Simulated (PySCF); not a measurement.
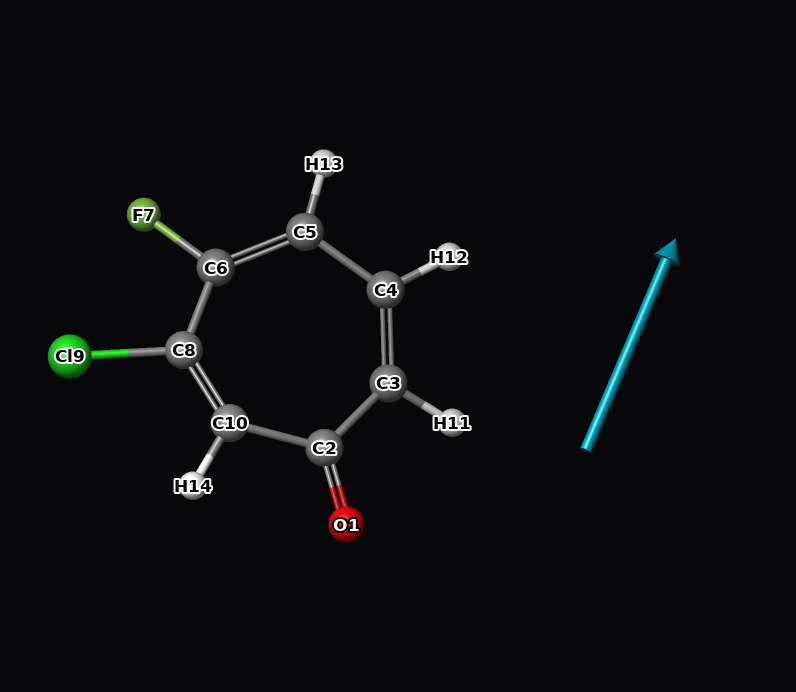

The arrow beside the molecule shows the direction of the dipole moment, from the negative to the positive end (its length means nothing). Geometry: a frame of a GFN2-xTB molecular-dynamics simulation, not a minimum. Properties computed with PBE0/pcSseg-1, gas phase (PySCF 2.14.0).

**How large is the dipole moment?**

3.19 D; it points from the side of H14 to the side of H13 (the outermost atoms at the two ends).

Time and hardware: the PBE0/pcSseg-1 NMR shielding run behind this (14 atoms in its input) took 77 s (wall time) on one thread (processor not recorded).
